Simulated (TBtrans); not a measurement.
# What passes: C₅ chain between two B chains

The transmission of a C₅ chain between two B chains, at zero bias (PBE in SIESTA and TBtrans, DZP basis). The grey steps count the channels that the perfect lead has open at each energy, the most that could pass. Both spins are treated alike.

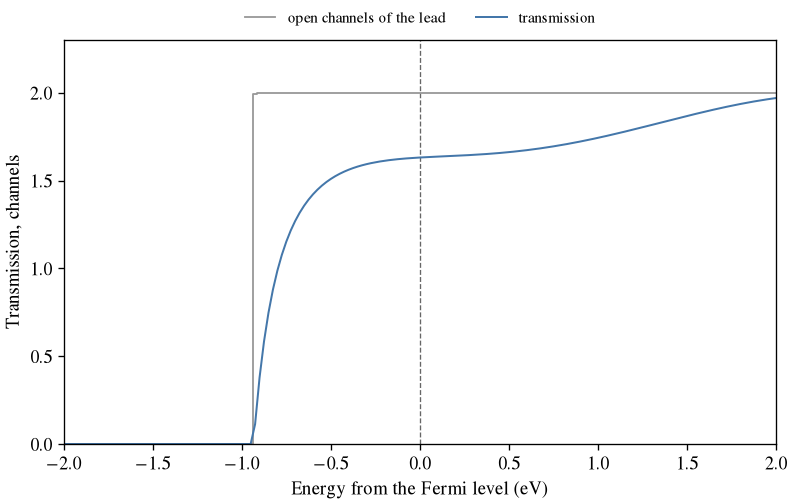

At the Fermi level the lead offers two channels for each spin, of which 1.63 get through. That makes a conductance of 1.63 G₀ (G₀ = 2e²/h). From 1.6 to 2.0 eV over 95 % of what the lead offers passes. The leads are straight, evenly spaced chains, which a free chain of such atoms needn't be.

Unless a measurement is named, the values are calculated.

Cost of the run (TBtrans, transmission, PBE, B14C5, 19 atoms, k-mesh 1×1×2, basis DZP, transverse mesh 1×1): 1.6 s of wall time on 4 MPI ranks of Arm Neoverse V2, shared host. The earlier runs whose files it reads are not counted.
